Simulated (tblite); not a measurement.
**Saddle-point search of C5H5B2F2N**

- system: C5H5B2F2N
- method: GFN2-xTB saddle search (eigenvector following) and harmonic vibrations, gas phase (tblite 0.8.0)

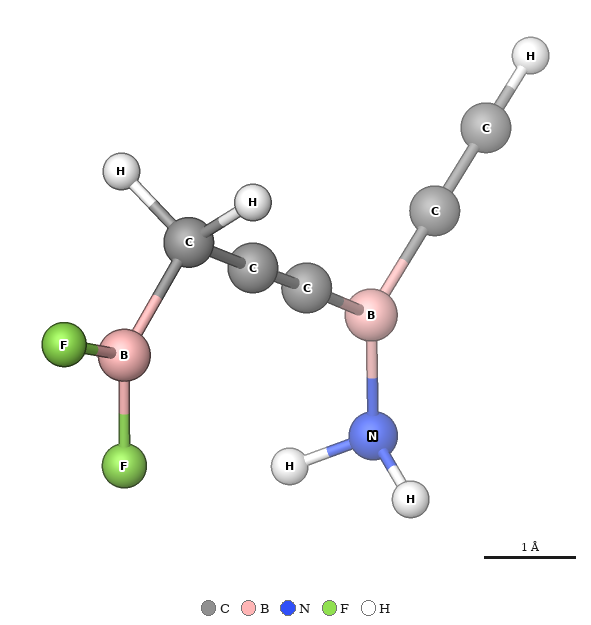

Figure 1. The input geometry (ball-and-stick view, seen at a tilt).

## Input file
```
{"job": {"xc": "GFN2-xTB", "basis": "xTB", "kind": "saddle"}, "charge": 0, "multiplicity": 1}
C     -3.644204     0.718840     1.463393
C     -2.763891     0.095436     0.927191
B     -1.653054    -0.676121     0.240718
N     -1.906144    -2.040889    -0.222466
C     -0.309838     0.017312     0.076810
C      0.772702     0.539013    -0.039185
C      2.067673     1.181395    -0.173539
B      3.178949     0.316036    -0.895072
F      4.394153     0.789282    -1.093891
F      3.003792    -0.906607    -1.344732
H     -4.416529     1.258203     1.932564
H     -1.321302    -2.727868     0.236108
H     -1.756257    -2.155506    -1.216750
H      2.420041     1.466817     0.824524
H      1.933911     2.124656    -0.715672
```

The first line tells a small driver script what to run in tblite; the rest is the geometry in Å.

Machine: 1 CPU thread, shared host.

Launch command:
```bash
OMP_NUM_THREADS=1 python <driver script> task.json out
```

## Log
```
step      E/eV     max force
  0    -763.64577   0.0542
  1    -763.64701   0.0408
  2    -763.64719   0.0209
  3    -763.64722   0.0184
  4    -763.64725   0.0176
  5    -763.64730   0.0288
  6    -763.64745   0.0455
  7    -763.64760   0.0363
  8    -763.64772   0.0436
  9    -763.64774   0.0971
 10    -763.64788   0.0283
 11    -763.64815   0.0213
 12    -763.64836   0.0567
 13    -763.64832   0.0052
 14    -763.64852   0.0181
 15    -763.64874   0.0182
 16    -763.64899   0.0108
 17    -763.64929   0.0333
 18    -763.64914   0.0037
lowest wavenumbers (cm-1): -584.5 -4.3 16.4 41.6 77.2 107.9
```

## Trajectory as extended XYZ (Å, eV, eV/Å), 12 frames, from step=0 to step=18
```
15
Properties=species:S:1:pos:R:3:forces:R:3 step=0 energy=-763.64577
C    -3.6442    0.7188    1.4634   -0.0100   0.0090   0.0110
C    -2.7639    0.0954    0.9272    0.0040  -0.0090   0.0040
B    -1.6531   -0.6761    0.2407    0.0050   0.0010   0.0130
N    -1.9061   -2.0409   -0.2225   -0.0030  -0.0070  -0.0030
C    -0.3098    0.0173    0.0768   -0.0190  -0.0010  -0.0100
C     0.7727    0.5390   -0.0392    0.0130   0.0130  -0.0030
C     2.0677    1.1814   -0.1735   -0.0060   0.0000  -0.0070
B     3.1789    0.3160   -0.8951    0.0000  -0.0060   0.0040
F     4.3942    0.7893   -1.0939   -0.0040  -0.0010   0.0000
F     3.0038   -0.9066   -1.3447   -0.0080  -0.0030   0.0000
H    -4.4165    1.2582    1.9326    0.0020   0.0020   0.0000
H    -1.3213   -2.7279    0.2361   -0.0230  -0.0020   0.0090
H    -1.7563   -2.1555   -1.2167    0.0510   0.0090  -0.0160
H     2.4200    1.4668    0.8245   -0.0020  -0.0030  -0.0050
H     1.9339    2.1247   -0.7157    0.0000   0.0010   0.0040
15
Properties=species:S:1:pos:R:3:forces:R:3 step=1 energy=-763.64701
C    -3.6831    0.6962    1.4640    0.0080  -0.0060  -0.0050
C    -2.7911    0.0870    0.9301    0.0040  -0.0030  -0.0010
B    -1.6509   -0.6569    0.2613   -0.0060  -0.0150  -0.0020
N    -1.8579   -2.0219   -0.2310    0.0320   0.0020  -0.0030
C    -0.3146    0.0550    0.1243    0.0080   0.0030  -0.0020
C     0.7701    0.5676   -0.0132   -0.0040  -0.0010   0.0000
C     2.0726    1.1877   -0.1765    0.0020  -0.0100  -0.0020
B     3.1517    0.2807   -0.8981    0.0120  -0.0120  -0.0070
F     4.3786    0.7137   -1.1194   -0.0370  -0.0150   0.0060
F     2.9325   -0.9434   -1.3274    0.0070   0.0380   0.0130
H    -4.4671    1.2220    1.9293    0.0040  -0.0040  -0.0030
H    -1.2385   -2.6929    0.2085   -0.0230   0.0290  -0.0100
H    -1.6963   -2.1024   -1.2281   -0.0040   0.0050   0.0230
H     2.4453    1.4849    0.8107   -0.0020  -0.0050  -0.0090
H     1.9487    2.1229   -0.7346   -0.0010  -0.0070   0.0020
15
Properties=species:S:1:pos:R:3:forces:R:3 step=3 energy=-763.64722
C    -3.7019    0.6951    1.4408   -0.0100   0.0060   0.0060
C    -2.7996    0.0905    0.9200    0.0150  -0.0080  -0.0070
B    -1.6481   -0.6498    0.2683    0.0020   0.0000  -0.0020
N    -1.8411   -2.0184   -0.2168    0.0020   0.0020  -0.0080
C    -0.3131    0.0652    0.1387   -0.0070  -0.0030   0.0000
C     0.7746    0.5711    0.0027    0.0050   0.0000   0.0010
C     2.0813    1.1812   -0.1607    0.0090   0.0050   0.0030
B     3.1380    0.2810   -0.9220    0.0030   0.0070   0.0010
F     4.3607    0.7107   -1.1673   -0.0090  -0.0010   0.0030
F     2.9024   -0.9352   -1.3622   -0.0010   0.0000   0.0000
H    -4.4951    1.2169    1.8946   -0.0040   0.0020   0.0020
H    -1.2220   -2.6808    0.2341   -0.0010  -0.0010   0.0020
H    -1.6690   -2.1048   -1.2112   -0.0020   0.0010   0.0070
H     2.4717    1.4433    0.8298   -0.0050  -0.0030  -0.0110
H     1.9612    2.1341   -0.6887    0.0040  -0.0060   0.0030
15
Properties=species:S:1:pos:R:3:forces:R:3 step=4 energy=-763.64725
C    -3.7077    0.6997    1.4261    0.0120  -0.0070  -0.0060
C    -2.8007    0.0943    0.9136   -0.0140   0.0080   0.0070
B    -1.6465   -0.6503    0.2717   -0.0020   0.0030   0.0020
N    -1.8391   -2.0213   -0.2062   -0.0010  -0.0030   0.0020
C    -0.3102    0.0625    0.1444    0.0030   0.0020   0.0000
C     0.7783    0.5672    0.0103   -0.0020   0.0000   0.0000
C     2.0857    1.1765   -0.1511    0.0050   0.0080   0.0020
B     3.1344    0.2875   -0.9363   -0.0110  -0.0010   0.0030
F     4.3544    0.7206   -1.1866    0.0070   0.0040  -0.0010
F     2.8942   -0.9219   -1.3930   -0.0010   0.0050   0.0030
H    -4.5042    1.2229    1.8729    0.0030  -0.0020  -0.0020
H    -1.2235   -2.6823    0.2514    0.0000   0.0000  -0.0010
H    -1.6638   -2.1138   -1.1991    0.0010  -0.0010  -0.0020
H     2.4831    1.4184    0.8418   -0.0030  -0.0030  -0.0140
H     1.9656    2.1400   -0.6602    0.0030  -0.0130   0.0070
15
Properties=species:S:1:pos:R:3:forces:R:3 step=6 energy=-763.64745
C    -3.7227    0.7236    1.3679    0.0140  -0.0090  -0.0070
C    -2.8079    0.1049    0.8859   -0.0140   0.0090   0.0060
B    -1.6426   -0.6558    0.2837   -0.0040   0.0000   0.0010
N    -1.8281   -2.0372   -0.1673    0.0040  -0.0020  -0.0020
C    -0.3028    0.0520    0.1669   -0.0010   0.0000   0.0000
C     0.7887    0.5525    0.0413    0.0030   0.0020   0.0000
C     2.0993    1.1571   -0.1118    0.0210   0.0180   0.0030
B     3.1137    0.3149   -0.9904   -0.0150  -0.0090   0.0010
F     4.3227    0.7636   -1.2672   -0.0080  -0.0010   0.0020
F     2.8545   -0.8686   -1.5031    0.0020   0.0380   0.0190
H    -4.5262    1.2581    1.7880    0.0060  -0.0040  -0.0030
H    -1.2229   -2.6893    0.3165   -0.0040   0.0050  -0.0030
H    -1.6332   -2.1513   -1.1546   -0.0010   0.0010   0.0070
H     2.5275    1.3161    0.8862   -0.0130  -0.0070  -0.0430
H     1.9801    2.1592   -0.5422    0.0090  -0.0400   0.0170
15
Properties=species:S:1:pos:R:3:forces:R:3 step=8 energy=-763.64772
C    -3.7267    0.7337    1.3445    0.0060  -0.0040  -0.0040
C    -2.8098    0.1096    0.8739   -0.0060   0.0040   0.0030
B    -1.6413   -0.6580    0.2872   -0.0020  -0.0010   0.0000
N    -1.8255   -2.0431   -0.1528    0.0020   0.0000  -0.0010
C    -0.2997    0.0471    0.1744    0.0000   0.0000   0.0000
C     0.7933    0.5454    0.0530    0.0010   0.0020   0.0010
C     2.1053    1.1479   -0.0960    0.0060   0.0040   0.0010
B     3.1049    0.3280   -1.0103   -0.0250  -0.0270  -0.0050
F     4.3015    0.7925   -1.3105    0.0170   0.0040  -0.0050
F     2.8451   -0.8521   -1.5310    0.0040   0.0390   0.0190
H    -4.5322    1.2728    1.7546    0.0020  -0.0020  -0.0020
H    -1.2251   -2.6918    0.3412   -0.0020   0.0030  -0.0020
H    -1.6235   -2.1662   -1.1376    0.0000   0.0010   0.0040
H     2.5452    1.2708    0.9012   -0.0060  -0.0030  -0.0190
H     1.9883    2.1635   -0.4918    0.0050  -0.0180   0.0070
15
Properties=species:S:1:pos:R:3:forces:R:3 step=9 energy=-763.64774
C    -3.7356    0.7485    1.3064    0.0140  -0.0100  -0.0080
C    -2.8137    0.1172    0.8551   -0.0130   0.0090   0.0060
B    -1.6392   -0.6604    0.2935   -0.0050   0.0030   0.0030
N    -1.8205   -2.0509   -0.1303    0.0050  -0.0040  -0.0020
C    -0.2947    0.0403    0.1881    0.0010   0.0010   0.0000
C     0.8011    0.5340    0.0732    0.0060   0.0000  -0.0040
C     2.1157    1.1323   -0.0700    0.0490   0.0490   0.0160
B     3.0907    0.3483   -1.0435    0.0500   0.0720   0.0160
F     4.2667    0.8402   -1.3911   -0.0880  -0.0270   0.0310
F     2.8304   -0.8280   -1.5672   -0.0050  -0.0220  -0.0120
H    -4.5453    1.2941    1.6995    0.0070  -0.0040  -0.0040
H    -1.2279   -2.6945    0.3799   -0.0050   0.0060  -0.0040
H    -1.6061   -2.1871   -1.1107   -0.0010   0.0010   0.0080
H     2.5756    1.1956    0.9259   -0.0270  -0.0040  -0.0710
H     2.0027    2.1704   -0.4087    0.0120  -0.0690   0.0240
15
Properties=species:S:1:pos:R:3:forces:R:3 step=11 energy=-763.64815
C    -3.7356    0.7482    1.3052    0.0040  -0.0020  -0.0020
C    -2.8136    0.1168    0.8548   -0.0030   0.0020   0.0010
B    -1.6388   -0.6608    0.2946   -0.0010  -0.0010   0.0000
N    -1.8190   -2.0527   -0.1250    0.0020   0.0000   0.0000
C    -0.2951    0.0408    0.1869    0.0000   0.0000   0.0000
C     0.8005    0.5349    0.0708    0.0010   0.0010   0.0010
C     2.1153    1.1325   -0.0722    0.0090   0.0090   0.0050
B     3.0898    0.3498   -1.0444   -0.0060  -0.0040   0.0010
F     4.2798    0.8248   -1.3565   -0.0020   0.0000  -0.0010
F     2.8150   -0.8086   -1.6029    0.0010   0.0150   0.0070
H    -4.5455    1.2939    1.6976    0.0010  -0.0010  -0.0010
H    -1.2254   -2.6941    0.3866   -0.0020   0.0020  -0.0010
H    -1.6052   -2.1916   -1.1051    0.0000   0.0000   0.0030
H     2.5748    1.1974    0.9217   -0.0070  -0.0010  -0.0190
H     2.0030    2.1687   -0.4119    0.0040  -0.0200   0.0060
15
Properties=species:S:1:pos:R:3:forces:R:3 step=13 energy=-763.64832
C    -3.7374    0.7534    1.2925    0.0010  -0.0010  -0.0010
C    -2.8142    0.1191    0.8489   -0.0010   0.0010   0.0000
B    -1.6379   -0.6622    0.2972    0.0000   0.0000   0.0000
N    -1.8178   -2.0556   -0.1173    0.0010   0.0000   0.0000
C    -0.2930    0.0376    0.1920    0.0000   0.0000   0.0000
C     0.8033    0.5304    0.0776    0.0000   0.0000   0.0000
C     2.1187    1.1270   -0.0642    0.0030   0.0020   0.0010
B     3.0849    0.3573   -1.0543    0.0010   0.0020   0.0000
F     4.2689    0.8404   -1.3769   -0.0040   0.0000   0.0010
F     2.8085   -0.7974   -1.6187    0.0000   0.0020   0.0000
H    -4.5484    1.3016    1.6790    0.0000   0.0000  -0.0010
H    -1.2274   -2.6956    0.3994    0.0000   0.0000   0.0000
H    -1.6000   -2.1986   -1.0959    0.0000   0.0000   0.0010
H     2.5844    1.1744    0.9273   -0.0010  -0.0010  -0.0050
H     2.0075    2.1682   -0.3865    0.0010  -0.0040   0.0020
15
Properties=species:S:1:pos:R:3:forces:R:3 step=14 energy=-763.64852
C    -3.7403    0.7605    1.2749    0.0040  -0.0030  -0.0030
C    -2.8153    0.1223    0.8405   -0.0040   0.0030   0.0020
B    -1.6367   -0.6639    0.3004   -0.0010   0.0000   0.0010
N    -1.8158   -2.0600   -0.1057    0.0020  -0.0010   0.0000
C    -0.2906    0.0339    0.1979    0.0000   0.0000   0.0000
C     0.8067    0.5248    0.0859    0.0010   0.0000   0.0000
C     2.1232    1.1196   -0.0535    0.0100   0.0080   0.0030
B     3.0780    0.3678   -1.0687   -0.0020   0.0030   0.0030
F     4.2559    0.8593   -1.4008   -0.0060   0.0000   0.0020
F     2.7977   -0.7800   -1.6455   -0.0010   0.0070   0.0030
H    -4.5527    1.3120    1.6535    0.0020  -0.0010  -0.0020
H    -1.2289   -2.6972    0.4186   -0.0010   0.0020  -0.0010
H    -1.5928   -2.2097   -1.0821    0.0000   0.0000   0.0030
H     2.5974    1.1416    0.9353   -0.0060  -0.0010  -0.0170
H     2.0141    2.1689   -0.3508    0.0030  -0.0170   0.0050
15
Properties=species:S:1:pos:R:3:forces:R:3 step=16 energy=-763.64899
C    -3.7449    0.7744    1.2395    0.0020  -0.0010  -0.0020
C    -2.8167    0.1286    0.8235   -0.0020   0.0020   0.0010
B    -1.6342   -0.6674    0.3071   -0.0010   0.0000   0.0000
N    -1.8123   -2.0685   -0.0819    0.0010   0.0000   0.0000
C    -0.2856    0.0259    0.2097    0.0000   0.0000   0.0000
C     0.8139    0.5130    0.1022    0.0010   0.0000   0.0000
C     2.1325    1.1040   -0.0330    0.0060   0.0050   0.0020
B     3.0636    0.3900   -1.0960   -0.0010   0.0020   0.0020
F     4.2294    0.8989   -1.4441   -0.0040   0.0000   0.0010
F     2.7745   -0.7419   -1.6991   -0.0010   0.0040   0.0020
H    -4.5601    1.3326    1.6018    0.0010   0.0000  -0.0010
H    -1.2329   -2.7002    0.4572   -0.0010   0.0010   0.0000
H    -1.5791   -2.2317   -1.0537    0.0000   0.0000   0.0020
H     2.6235    1.0759    0.9473   -0.0040  -0.0010  -0.0100
H     2.0284    2.1663   -0.2804    0.0020  -0.0100   0.0030
15
Properties=species:S:1:pos:R:3:forces:R:3 step=18 energy=-763.64914
C    -3.7461    0.7782    1.2295    0.0010   0.0000  -0.0010
C    -2.8171    0.1304    0.8187   -0.0010   0.0010   0.0000
B    -1.6336   -0.6682    0.3088    0.0000   0.0000   0.0000
N    -1.8113   -2.0707   -0.0753    0.0000   0.0000   0.0000
C    -0.2843    0.0239    0.2128    0.0000   0.0000   0.0000
C     0.8160    0.5097    0.1066    0.0000   0.0000   0.0000
C     2.1353    1.0994   -0.0273    0.0020   0.0010   0.0010
B     3.0594    0.3964   -1.1034    0.0000   0.0010   0.0000
F     4.2205    0.9116   -1.4576   -0.0020   0.0000   0.0000
F     2.7689   -0.7322   -1.7118    0.0000   0.0010   0.0000
H    -4.5621    1.3382    1.5874    0.0000   0.0000  -0.0010
H    -1.2341   -2.7007    0.4678    0.0000   0.0000   0.0000
H    -1.5754   -2.2376   -1.0458    0.0000   0.0000   0.0010
H     2.6308    1.0568    0.9499   -0.0010  -0.0010  -0.0030
H     2.0330    2.1648   -0.2603    0.0010  -0.0030   0.0020
```

## Summary

- outcome: converged
- total energy: −763.6491 eV
- point group: C1
- wall time: 19 s
- peak memory: 0.19 GiB

Hardware used: one thread of Intel Xeon at 2.5 GHz. The machine was shared with other jobs.
